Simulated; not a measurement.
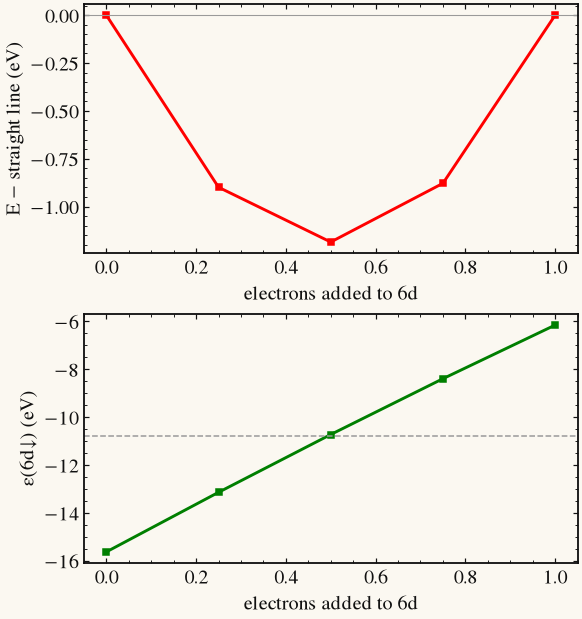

The calculation used the in-house radial solver at this level: scalar-relativistic Kohn-Sham, PBEsol, spin-polarised, spherical densities, point nucleus. The occupation of the 6d shell is varied from Rg⁺ ([Rn] 5f14 6d9 7s1 (high spin)) to Rg ([Rn] 5f14 6d10 7s1 (high spin)), with spherical fractional occupations. The plot shows the total energy less the straight line between the end points, and the eigenvalue of 6d↓ (the dashed line is minus the energy to take the whole electron out).

**Is the energy convex or concave in the occupation, and by how much?**

The curve is convex (below the straight line), with the largest deviation among the points computed, −1.19 eV, at 0.5. The end points differ by 10.8 eV, the energy to take the electron out. The eigenvalue, which is the slope of the energy (Janak's theorem), moves from −15.6 eV at 0 to −6.15 eV at 1; for a straight line it would stay constant, and a parabola would sag by an eighth of this change, scaled to a whole electron, 1.18 eV. Convexity is the mark of the delocalisation error, which puts fractional charges too low; for p, d and f shells the spherical spreading of the fraction adds to it.

Cost: 5 timed runs behind this took 0.44 to 0.46 s of wall time each (median 0.44 s), on one thread (processor not recorded).
